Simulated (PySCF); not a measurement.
Geometry relaxation, with input and output: CH₇NSi

The run: geometry relaxation of CH₇NSi. Method and program: RKS PBE0-D4/def2-TZVP, density fitting (PySCF 2.14.0).

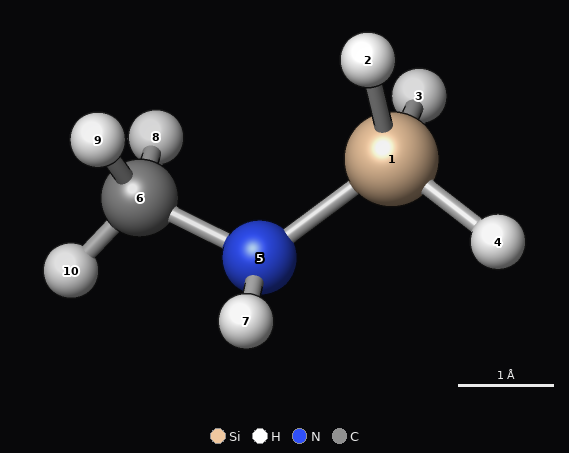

**Figure 1.** The input geometry (ball-and-stick view, seen at a tilt; atoms are numbered from 1 in the order of the input).

Input:
```python
import json, numpy as np
from pyscf import gto, scf, dft, mp, cc
EV, BOHR = 27.211386245988, 0.529177210903
mol = gto.M(atom="""
Si -1.165318 0.770426 -0.600278
H -0.793719 1.539597 -1.821878
H -1.237317 1.705927 0.546838
H -2.454849 0.075463 -0.824163
N 0.019096 -0.454777 -0.197755
C 1.401044 -0.028760 0.027300
H -0.018091 -1.265333 -0.804083
H 1.410400 0.779209 0.761871
H 1.894113 0.329861 -0.882828
H 1.985316 -0.852021 0.441989
""", basis="def2-tzvp", charge=0, spin=0, max_memory=8670, verbose=0)
def mean_field(mol, dm=None):
    mf = dft.RKS(mol, xc="pbe0").density_fit()
    mf.conv_tol = 1e-9; mf.grids.level = 4
    mf.kernel(dm0=dm)
    if not mf.converged: mf = mf.newton().run(mf.mo_coeff, mf.mo_occ)
    assert mf.converged
    return mf
def d4(mol):
    from pyscf.dispersion.dftd4 import DFTD4Dispersion
    real = gto.M(atom=[(mol.atom_pure_symbol(i), mol.atom_coord(i)) for i in range(10)], unit='B', charge=mol.charge, spin=None, basis='def2-svp', verbose=0)
    r = DFTD4Dispersion(real, xc="pbe0", atm=True).get_dispersion(grad=True); return r["energy"], r["gradient"]
def energy_and_gradient(mol, dm=None):
    mf = mean_field(mol, dm); e, g = d4(mol)
    return mf, (mf.e_tot + e) * EV, (mf.nuc_grad_method().kernel()[:10] + g) * EV / BOHR
out = {}
# rational-function steps on a BFGS-updated Hessian; the first Hessian (eV/A^2) comes from GFN2-xTB
H = np.load("h0.npy"); x = mol.atom_coords(unit="A").ravel(); dm = old = None; trust = 0.2; steps = []
for it in range(90):
    mol.set_geom_(x.reshape(-1, 3), unit="A"); mf, e, g = energy_and_gradient(mol, dm); g = g.ravel(); dm = mf.make_rdm1()
    print(f"relax step {it + 1}: E = {e:.6f} eV, largest force component {abs(g).max():.4f} eV/A", flush=True); steps.append([e, x.reshape(-1, 3).tolist(), (-g).reshape(-1, 3).tolist()])
    if abs(g).max() < 0.008: out['converged'] = True; break
    if old is not None:
        s, z = x - old[0], g - old[1]
        if s @ z > 1e-8: H = H + np.outer(z, z) / (s @ z) - np.outer(H @ s, H @ s) / (s @ H @ s)
        trust = max(0.03, trust / 2) if e > old[2] + 1e-4 else min(0.35, trust * 1.3)
    w, V = np.linalg.eigh(H); w = np.maximum(abs(w), 0.08); f = V.T @ g; M = np.diag(np.append(w, 0.0)); M[-1, :-1] = M[:-1, -1] = f
    dx = V @ (-f / (w - np.linalg.eigvalsh(M)[0])); big = np.linalg.norm(dx.reshape(-1, 3), axis=1).max(); dx *= min(1, trust / big)
    old = (x, g, e); x = x + dx
out.update(energy=e, forces=steps[-1][2], positions=steps[-1][1], steps=steps)
out['s2'] = mf.spin_square()[0]; out['nelec'] = mol.nelec
print(f"Total energy {out['energy']:.6f} eV, <S^2> {out['s2']:.4f}")
json.dump(out, open("out.json", "w"), default=float)
```

Launch command:
```bash
OMP_NUM_THREADS=4 python run.py
```

What the program printed:
```
relax step 1: E = -10513.791317 eV, largest force component 0.6114 eV/A
relax step 2: E = -10513.818784 eV, largest force component 0.2110 eV/A
relax step 3: E = -10513.823788 eV, largest force component 0.0940 eV/A
relax step 4: E = -10513.826017 eV, largest force component 0.1314 eV/A
relax step 5: E = -10513.826266 eV, largest force component 0.1905 eV/A
relax step 6: E = -10513.826556 eV, largest force component 0.0589 eV/A
relax step 7: E = -10513.826643 eV, largest force component 0.0364 eV/A
relax step 8: E = -10513.826780 eV, largest force component 0.0257 eV/A
relax step 9: E = -10513.826817 eV, largest force component 0.0213 eV/A
relax step 10: E = -10513.826837 eV, largest force component 0.0079 eV/A
```

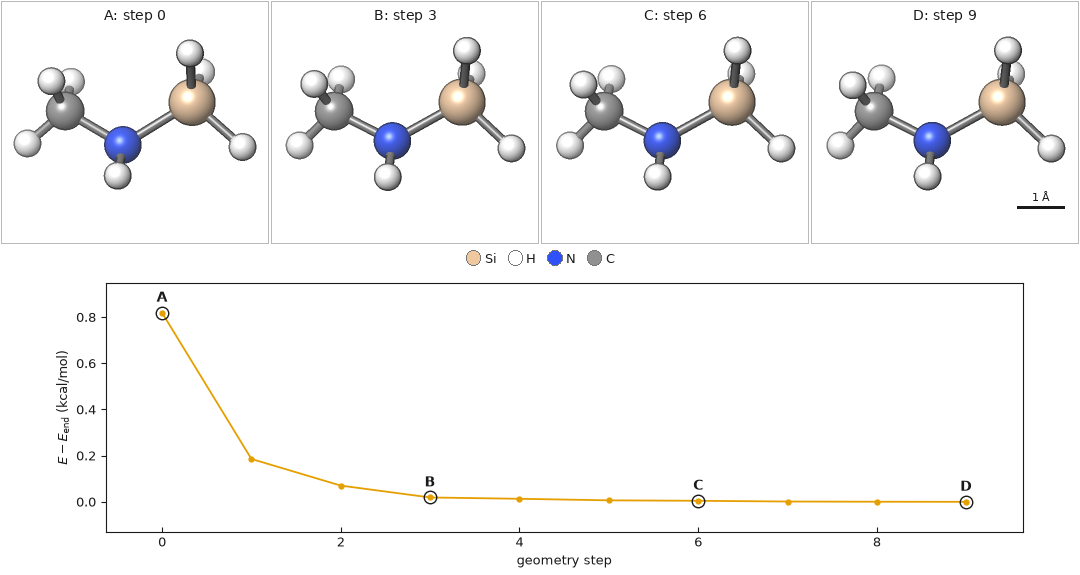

**Figure 2.** Frames of the relaxation (ball-and-stick view, seen at a tilt) above the curves, on which the letters mark them (the first geometry is step 0 here and step 1 in the log).

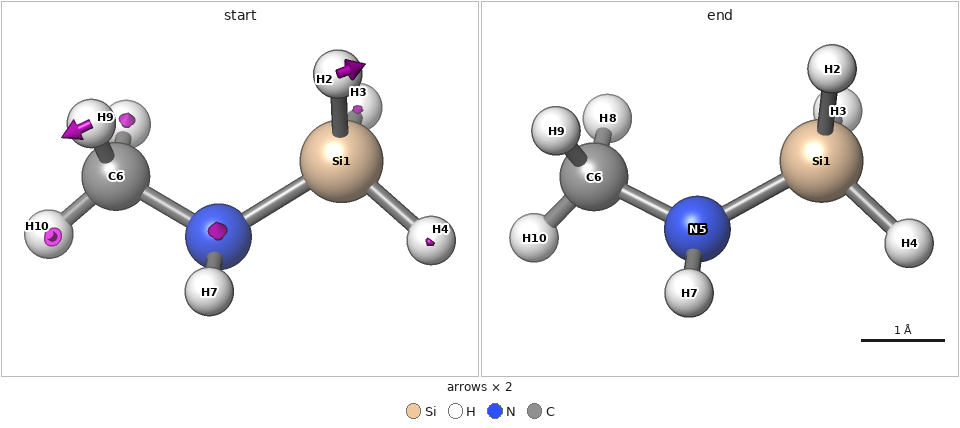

**Figure 3.** Before (left) and after (right) the relaxation, at one scale (ball-and-stick view, seen at a tilt). The pink arrows give the displacements, magnified 2 times. The largest move after the best rigid fit is that of H9, 0.21 Å. Largest moves by element: H 0.21 Å, N 0.15 Å, C 0.03 Å, Si 0.01 Å. Among the contacts that change: Si1–N5 1.751 → 1.716 Å, N5–C6 1.464 → 1.447 Å, Si1–H3 1.482 → 1.488 Å, N5–H7 1.013 → 1.007 Å. Among the angles that change: Si1–N5–C6 118.1° → 123.1°, Si1–N5–H7 113.4° → 117.6°, H2–Si1–N5 112.4° → 115.3°. After 9 geometry steps the energy has fallen by 0.82 kcal/mol. Largest force component: 0.61 eV/Å at the start, 0.0079 eV/Å at the end. (Atoms are counted from 1 in the order of the input.)

```
Total energy -10513.826837 eV, <S^2> 0.0000
```

Trajectory as extended XYZ (Å, eV, eV/Å), 10 frames, from step=1 to step=10:
```
10
Properties=species:S:1:pos:R:3:forces:R:3 step=1 energy=-10513.79132
Si   -1.1653    0.7704   -0.6003    0.5701  -0.6114   0.1905
H    -0.7937    1.5396   -1.8219   -0.0866   0.1271  -0.0483
H    -1.2373    1.7059    0.5468   -0.0526   0.0885   0.0109
H    -2.4548    0.0755   -0.8242   -0.0731   0.0338  -0.0207
N     0.0191   -0.4548   -0.1978   -0.1160   0.4239  -0.2391
C     1.4010   -0.0288    0.0273   -0.4200  -0.1446  -0.0103
H    -0.0181   -1.2653   -0.8041   -0.0248   0.0203   0.1264
H     1.4104    0.7792    0.7619    0.0286   0.0330   0.0026
H     1.8941    0.3299   -0.8828    0.1228   0.0448  -0.0167
H     1.9853   -0.8520    0.4420    0.0517  -0.0152   0.0052
10
Properties=species:S:1:pos:R:3:forces:R:3 step=2 energy=-10513.81878
Si   -1.1514    0.7598   -0.6044   -0.1112   0.1395  -0.0363
H    -0.8625    1.6039   -1.8124    0.0068  -0.0717   0.0606
H    -1.2524    1.6988    0.5466    0.0150  -0.0342  -0.0056
H    -2.4479    0.0685   -0.8302    0.0281  -0.0204   0.0101
N     0.0346   -0.4306   -0.2392    0.0671  -0.1576  -0.2110
C     1.4059   -0.0365    0.0214    0.0998   0.0232  -0.0011
H    -0.0247   -1.2923   -0.7693   -0.0188   0.1493   0.1324
H     1.4156    0.7910    0.7370    0.0055  -0.0183  -0.0113
H     1.9546    0.2972   -0.8738   -0.0484  -0.0397   0.0733
H     1.9686   -0.8588    0.4741   -0.0439   0.0300  -0.0108
10
Properties=species:S:1:pos:R:3:forces:R:3 step=3 energy=-10513.82379
Si   -1.1592    0.7661   -0.5994   -0.0467   0.0647  -0.0406
H    -0.8905    1.6371   -1.7906   -0.0170  -0.0332   0.0497
H    -1.2601    1.6710    0.5781    0.0090  -0.0159  -0.0094
H    -2.4430    0.0527   -0.8275    0.0123   0.0016   0.0009
N     0.0451   -0.4171   -0.2816    0.0940   0.0256  -0.0292
C     1.4125   -0.0390    0.0188    0.0658  -0.0200  -0.0313
H    -0.0179   -1.2764   -0.8046   -0.0168  -0.0270   0.0107
H     1.4124    0.7924    0.7294    0.0009  -0.0070  -0.0071
H     1.9921    0.2807   -0.8622   -0.0573  -0.0364   0.0821
H     1.9498   -0.8665    0.4942   -0.0438   0.0474  -0.0256
10
Properties=species:S:1:pos:R:3:forces:R:3 step=4 energy=-10513.82602
Si   -1.1695    0.7683   -0.5902    0.0451  -0.0330   0.0029
H    -0.9455    1.6557   -1.7741   -0.0136   0.0039   0.0123
H    -1.2567    1.6529    0.6028   -0.0078   0.0139  -0.0040
H    -2.4420    0.0296   -0.7984    0.0050   0.0054   0.0014
N     0.0621   -0.3969   -0.3134   -0.0522  -0.1314  -0.0853
C     1.4274   -0.0361    0.0026   -0.0063   0.0034   0.0273
H    -0.0203   -1.2803   -0.7974    0.0165   0.1275   0.0656
H     1.4278    0.8084    0.6980    0.0135  -0.0116  -0.0106
H     2.0224    0.2575   -0.8726    0.0119  -0.0054   0.0016
H     1.9419   -0.8627    0.5019   -0.0117   0.0270  -0.0112
10
Properties=species:S:1:pos:R:3:forces:R:3 step=5 energy=-10513.82627
Si   -1.1716    0.7666   -0.5844    0.0551  -0.0184  -0.0152
H    -0.9717    1.6887   -1.7492   -0.0021  -0.0357   0.0410
H    -1.2625    1.6273    0.6275    0.0083  -0.0188  -0.0144
H    -2.4379    0.0200   -0.8006   -0.0027   0.0037  -0.0019
N     0.0709   -0.3966   -0.3437   -0.0231   0.1905   0.0764
C     1.4309   -0.0386    0.0019   -0.0304  -0.0163  -0.0182
H    -0.0045   -1.2664   -0.8403   -0.0033  -0.1095  -0.0664
H     1.4214    0.8035    0.6989   -0.0052   0.0066  -0.0036
H     2.0439    0.2543   -0.8609    0.0062   0.0012   0.0024
H     1.9341   -0.8662    0.5093   -0.0027  -0.0036  -0.0004
10
Properties=species:S:1:pos:R:3:forces:R:3 step=6 energy=-10513.82656
Si   -1.1670    0.7692   -0.5931   -0.0242   0.0026   0.0153
H    -0.9576    1.6736   -1.7636    0.0062   0.0188  -0.0268
H    -1.2556    1.6428    0.6078    0.0010   0.0023   0.0091
H    -2.4377    0.0295   -0.8054   -0.0072  -0.0028  -0.0009
N     0.0655   -0.3946   -0.3347    0.0590   0.0138   0.0266
C     1.4271   -0.0410    0.0074    0.0360  -0.0128  -0.0086
H    -0.0113   -1.2710   -0.8233   -0.0092  -0.0371  -0.0223
H     1.4209    0.8144    0.6897    0.0068  -0.0187  -0.0204
H     2.0464    0.2327   -0.8600   -0.0381  -0.0133   0.0541
H     1.9240   -0.8647    0.5312   -0.0300   0.0471  -0.0263
10
Properties=species:S:1:pos:R:3:forces:R:3 step=7 energy=-10513.82664
Si   -1.1692    0.7651   -0.5854   -0.0054   0.0008   0.0011
H    -0.9623    1.6678   -1.7595   -0.0023   0.0087  -0.0059
H    -1.2532    1.6390    0.6156   -0.0021   0.0061   0.0044
H    -2.4406    0.0246   -0.7926    0.0011  -0.0013   0.0010
N     0.0674   -0.3964   -0.3303   -0.0287  -0.0364  -0.0162
C     1.4290   -0.0369   -0.0011   -0.0032   0.0148   0.0094
H    -0.0118   -1.2744   -0.8187    0.0055   0.0180   0.0089
H     1.4266    0.8131    0.6864   -0.0030   0.0045   0.0051
H     2.0350    0.2469   -0.8707    0.0218   0.0063  -0.0283
H     1.9351   -0.8593    0.5096    0.0165  -0.0217   0.0202
10
Properties=species:S:1:pos:R:3:forces:R:3 step=8 energy=-10513.82678
Si   -1.1704    0.7652   -0.5840    0.0142   0.0014  -0.0058
H    -0.9705    1.6783   -1.7535   -0.0024  -0.0132   0.0173
H    -1.2549    1.6314    0.6235    0.0007  -0.0029  -0.0065
H    -2.4398    0.0213   -0.7929    0.0027   0.0012   0.0001
N     0.0701   -0.3956   -0.3387   -0.0257   0.0035  -0.0081
C     1.4310   -0.0377   -0.0026    0.0132  -0.0038   0.0084
H    -0.0085   -1.2727   -0.8279    0.0028   0.0078   0.0008
H     1.4253    0.8187    0.6777    0.0038  -0.0079  -0.0089
H     2.0449    0.2362   -0.8715   -0.0031  -0.0013   0.0086
H     1.9314   -0.8580    0.5205   -0.0060   0.0150  -0.0060
10
Properties=species:S:1:pos:R:3:forces:R:3 step=9 energy=-10513.82682
Si   -1.1693    0.7659   -0.5855   -0.0002  -0.0026   0.0021
H    -0.9689    1.6790   -1.7531    0.0008   0.0020  -0.0027
H    -1.2536    1.6316    0.6220    0.0012  -0.0021   0.0000
H    -2.4390    0.0232   -0.7954   -0.0020   0.0001  -0.0003
N     0.0695   -0.3958   -0.3413    0.0137   0.0213   0.0166
C     1.4304   -0.0393   -0.0011   -0.0007  -0.0042  -0.0053
H    -0.0078   -1.2713   -0.8325   -0.0020  -0.0173  -0.0121
H     1.4239    0.8178    0.6778    0.0005  -0.0016  -0.0037
H     2.0473    0.2327   -0.8684   -0.0053  -0.0024   0.0087
H     1.9283   -0.8591    0.5247   -0.0060   0.0066  -0.0037
10
Properties=species:S:1:pos:R:3:forces:R:3 step=10 energy=-10513.82684
Si   -1.1696    0.7649   -0.5841   -0.0002  -0.0006   0.0010
H    -0.9711    1.6785   -1.7516    0.0002   0.0016  -0.0018
H    -1.2523    1.6299    0.6239    0.0001   0.0000   0.0007
H    -2.4395    0.0220   -0.7925   -0.0006  -0.0005   0.0000
N     0.0702   -0.3960   -0.3418    0.0006   0.0074   0.0058
C     1.4310   -0.0390   -0.0034    0.0042  -0.0005   0.0009
H    -0.0075   -1.2716   -0.8332   -0.0003  -0.0079  -0.0057
H     1.4252    0.8208    0.6722    0.0007  -0.0036  -0.0038
H     2.0477    0.2296   -0.8717   -0.0022  -0.0012   0.0043
H     1.9287   -0.8571    0.5251   -0.0024   0.0051  -0.0018
```

Key numbers:

```tsv
quantity	value
outcome	converged
total energy	−10513.8268 eV
largest force (length of the vector) at the end	0.010 eV/Å
hardware	4 threads of Arm Neoverse V1, 23 GiB of memory available, shared host
wall time	70 s (CPU time 4.2 min)
peak memory	1.3 GiB
```
